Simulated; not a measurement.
**Run report: Rh, band-structure calculation**

System: Rh (1 atom in the cell).
Method: DFT, PBEsol, all-electron LAPW, scalar-relativistic, no spin polarisation.

It belongs to a series of runs on one base structure; here: functional pbesol. Figures and captions count atoms from 1; the log counts them from 0 in places.

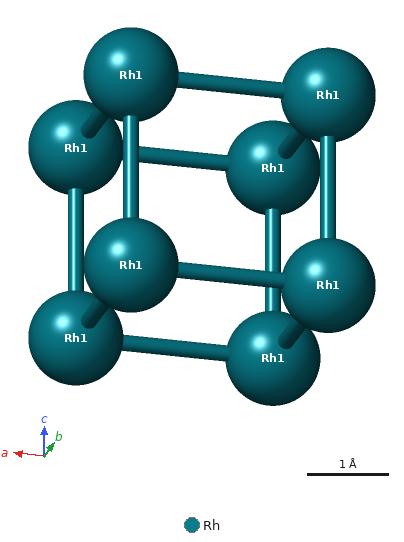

Figure 1. The structure as given in the input (ball-and-stick view of the cell of the calculation, seen at an oblique angle; atoms are numbered from 1 in the order of the input). An atom can appear more than once, as a periodic image. Near neighbours in the periodic cell (some may lie outside the picture): Rh has 6 Rh at 2.54 Å.

Input:
```yaml
crystal:
  lattice:
    - [2.5361034544, 0.0, 0.0]
    - [0.0, 2.5361034544, 0.0]
    - [0.0, 0.0, 2.5361034544]
  atoms:
    - { symbol: Rh, position: [0.0, 0.0, 0.0] }
kpoints:
  mp_grid: { grid: [14, 14, 14] }
  band_path:
    path:
      - [0.0, 0.0, 0.0]
      - [0.0, 0.5, 0.0]
      - [0.5, 0.5, 0.0]
      - [0.0, 0.0, 0.0]
      - [0.5, 0.5, 0.5]
      - [0.0, 0.5, 0.0]
      - [0.5, 0.5, 0.5]
      - [0.5, 0.5, 0.0]
    npoints: 5
scf:
  occupations: { method: fermi_dirac, width: 0.08 }
hamiltonian:
  xc: pbesol
  pseudopotentials: { kind: all_electron, lapw: { basis_error: 0.0005 } }
output:
  forces: true
  stress: true
  eigenvalues: true
```

Launch command:
```bash
dft run input.yaml --threads 1 --pin off --max-ram 2048MiB --backend cpu --events-out ev --progress --plain --runs-dir out
```

Output:
```
LAPW: plane waves up to 9.403 Å⁻¹, error target 5.0e-4 eV per atom; small_component_spin mean_spin; Rh in spheres of 1.268 Å, 33 of its electrons in bands, Dirac shells [] (how accurate: hamiltonian.pseudopotentials.lapw.basis_error, Limitations)
Engine: dft, aarch64-unknown-linux-gnu
Pseudopotentials: kind: all_electron
Pseudopotential: Rh, LAPW, valence charge 33, lapw/all_electron/scalar/gaussian/Rh, Koelling and Harmon's equation, gaussian nucleus
Functional definition: PBEsol
  exchange = pbesol_x
  correlation = pbesol_c
Crystal: 1 atoms, lattice volume = 16.312 Å³
Basis set: ecut = 336.87049870342713 eV, 251 PW (Γ), exchange–correlation at level 2
Bands: 21, of which v1, the nominal top of the filled ones, is band 17 counted from 1 (16 counted from 0)
Symmetry: 48 space group operations
Space group: Pm-3m (ITA 221), of the structure as read, at distance tolerance 2.5e-5 Å
k-points: 120 of 2744
Non-local potential: Rh, projectors of the file, none
Initial density: superposition of atomic densities (chi_scale 0.1, normalization cell)
Initial wavefunctions: plane waves of lowest kinetic energy (no species holds an atomic orbital)
Functional: x = pbesol(κ = 0.804, μ = 0.12345679012345678), c = pbesol(β = 0.046)
iter 1 solved again at ethr=5.26e-4 eV; its pass at ethr=1.00e-1 eV (dr2=1.74e-1 eV) is discarded
SCF iter   1: F=—  HF=-130122.602220 eV  |F-HF|=—  |Δ(HF+E_count)|=         —  Δρ=3.62e-2  dr2=1.75e-1  ethr=5.26e-4  ⟨swp⟩=2.8  Hψ=15754  notcnv=0
preconditioner: auto → LDOS  [metal: Δε(μ)=0.035 eV  Ē_g=12.283 eV  σ=0.080 eV  W_gap=0.11  n_scr=6 (ndim 8)  ℏωp=27.6 eV  f_vac=0.036  D(μ)=1.75/eV (n_scr^D=26)  β→1.0]
iter 2 solved again at ethr=5.60e-6 eV; its pass at ethr=5.26e-4 eV (dr2=1.85e-3 eV) is discarded
SCF iter   2: F=—  HF=-130122.357363 eV  |F-HF|=—  |Δ(HF+E_count)|=   2.45e-1  Δρ=7.42e-3  dr2=1.85e-3  ethr=5.60e-6  ⟨swp⟩=2.0  Hψ=12923  notcnv=0
SCF iter   3: F=—  HF=-130122.288131 eV  |F-HF|=—  |Δ(HF+E_count)|=   6.92e-2  Δρ=5.40e-3  dr2=3.53e-3  ethr=5.60e-6  ⟨swp⟩=3.0  Hψ=8259  notcnv=0
SCF iter   4: F=—  HF=-130122.283889 eV  |F-HF|=—  |Δ(HF+E_count)|=         —  Δρ=1.01e-3  dr2=1.35e-4  ethr=5.60e-6  ⟨swp⟩=2.0  Hψ=7205  notcnv=0
the basis was enlarged: its passes take 320.5 KiB over the memory plan, 1 of 1 planned eigensolver slots
SCF iter   5: F=—  HF=-130122.283813 eV  |F-HF|=—  |Δ(HF+E_count)|=   7.65e-5  Δρ=9.49e-5  dr2=1.23e-6  ethr=4.08e-7  ⟨swp⟩=2.0  Hψ=7205  notcnv=0
SCF iter   6: F=-130122.283814 eV  HF=-130122.283814 eV  |F-HF|=1.27e-8  |Δ(HF+E_count)|=   1.05e-6  Δρ=1.26e-5  dr2=1.18e-8  ethr=3.72e-9  ⟨swp⟩=2.7  Hψ=7305  notcnv=0
SCF 1 converged in 6 iterations: F = -130122.283814 eV  dr2 = 1.18e-8
```

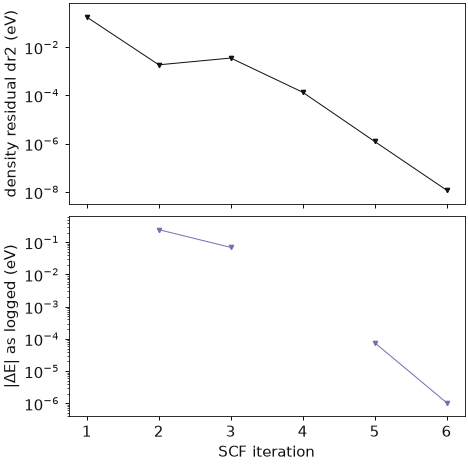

Figure 2. Convergence of the self-consistent field: density residual dr2 and size of the energy change against the SCF iteration. The residual falls almost steadily, with no more than small rises.

```
NSCF: frozen V_eff on 36 k-points
SCF converged after 6 iterations
Free energy (F): -130122.283814 eV
Harris-Foulkes:  -130122.283814 eV  (|F-HF|=1.27e-8)
Internal energy: -130122.248658 eV  (E = F + TS)
E sigma→0 (E₀):  -130122.266236 eV
Entropy (-TS):   -0.035155 eV (-35.155 meV/atom)
Fermi energy:    19.721643 eV
--- Per-component energies (eV) ---
  E_band       = -5641.557156
  E_kinetic    = 135538.620753
  E_xc         = -3714.649882
  E_electrostatic = -261946.219529  (all electrons and nuclei)
  E_smearing   = -0.035155  (= −TS)
  E_closure    = 0.000000  (closes the sum)
  E_atoms      = -130115.028065  (free atoms, spherical and without spin; not in F)
  Σ components = -130122.283814   (vs F -130122.283814, Δ=0.00e0)
  Basis errors (estimates in eV, not in F): energy 1.8e-4 per atom: plane waves 1.5e-4 (8.4e-5 summed), levels above the bands 1.3e-101, relativity 1.9e-8, radial functions 2.3e-5, core shells 6.9e-8; eigenvalues (radial functions only) 2.7e-6; not estimated: angular momenta, meshes, grids; target (lapw.basis_error) 5.0e-4; muffin-tin radii Rh 1.268 Å
--- Forces (eV/Å), atoms counted from 1 ---
  atom   1  Rh     0.00000000     0.00000000     0.00000000
  max |Σ_I F_I| component: 1.15e-31 eV/Å
--- Stress (GPa, compression-positive) ---
       -8.322629       0.000000       0.000000
        0.000000      -8.322629       0.000000
        0.000000       0.000000      -8.322629
  P = ⅓ Tr σ = -8.3226 GPa (-83.226 kbar)
--- Band table (eV; the first three rows and the last of 120) ---
  k-point 0: bands = ["-458.5487", "-458.5487", "-458.5487", "-276.7712", "-276.7712", "-276.7506", "-276.7506", "-276.7506", "-58.6795", "-26.2103", "-26.2103", "-26.2103", "12.9083", "14.6225", "14.6225", "20.4820", "20.4820", "20.4820", "36.3402", "36.3402", "36.3402"]
  k-point 1: bands = ["-458.5487", "-458.5487", "-458.5487", "-276.7712", "-276.7712", "-276.7506", "-276.7506", "-276.7506", "-58.6756", "-26.2462", "-26.2073", "-26.2073", "13.0538", "14.6513", "14.7562", "20.3567", "20.3567", "20.4918", "35.3618", "36.5954", "36.5954"]
  k-point 2: bands = ["-458.5487", "-458.5487", "-458.5487", "-276.7712", "-276.7712", "-276.7506", "-276.7506", "-276.7506", "-58.6646", "-26.3464", "-26.1989", "-26.1989", "13.4422", "14.7330", "15.1790", "20.0209", "20.0209", "20.5193", "33.3788", "37.3126", "37.3126"]
  k-point 119: bands = ["-458.5487", "-458.5487", "-458.5487", "-276.7712", "-276.7712", "-276.7506", "-276.7506", "-276.7506", "-58.4467", "-26.7467", "-26.7467", "-26.7467", "15.3005", "15.3005", "15.3005", "22.1520", "22.1520", "29.8072", "31.6369", "31.6369", "31.6369"]
```

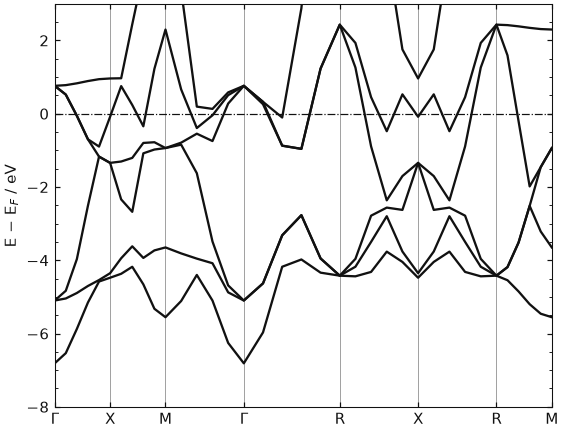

Figure 3. Band structure along Γ–X–M–Γ–R–X–R–M, with energies from the Fermi level. Bands cross the Fermi level: a metal at this level of theory.

Key numbers:

| quantity | value |
| --- | --- |
| outcome | converged |
| space group (tolerance 0.01 Å) | Pm-3m (221) |
| electrons in bands (core shells apart) | 33 |
| free energy | −130122.2838 eV |
| Fermi energy | 19.722 eV |
| pressure | −8.32 GPa |
| electronic character | metal |
| largest force (length of the vector) | under 0.001 eV/Å |
| hardware | 1 thread of Arm Neoverse V1, 24 GiB of memory available, shared host |
| wall time | 14 s |
| peak memory | 0.35 GiB |

Notes:

The cell is under a tension of 8.3 GPa at this level, so it is not at its equilibrium volume.
